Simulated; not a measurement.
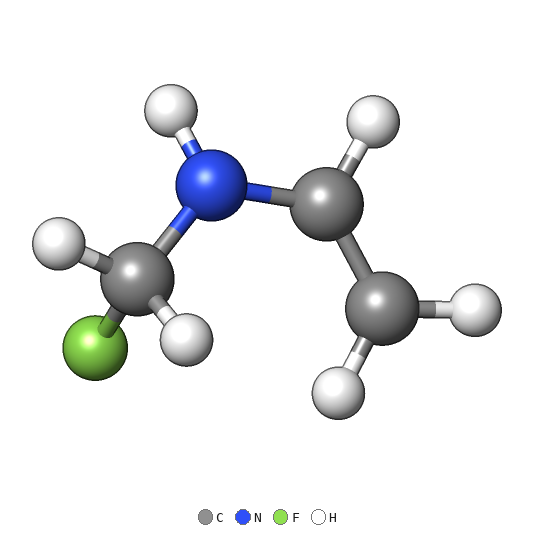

(Drawn from a calculation with the program.)

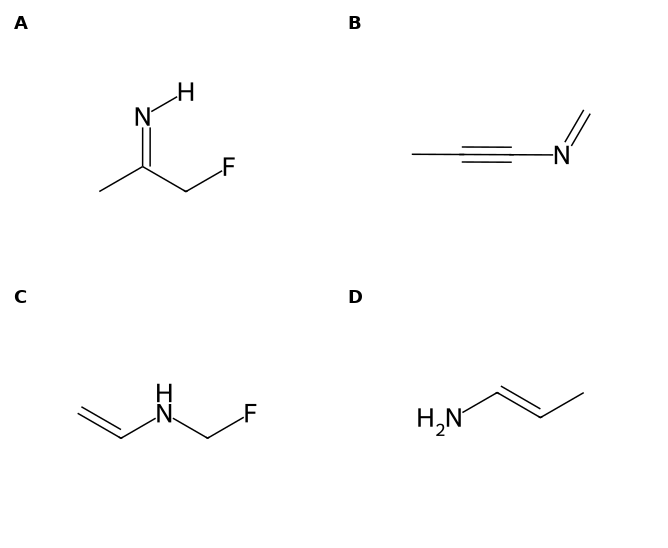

> Which structural formula matches the 3D model?

C, `C=CNCF`.

Cost: 4 timed runs behind this (inputs of 10 to 11 atoms) took 11 to 22 s of wall time each, on 2 to 4 threads of various Arm Neoverse and Intel Xeon processors. The hosts were shared with other jobs. The program was a development build.
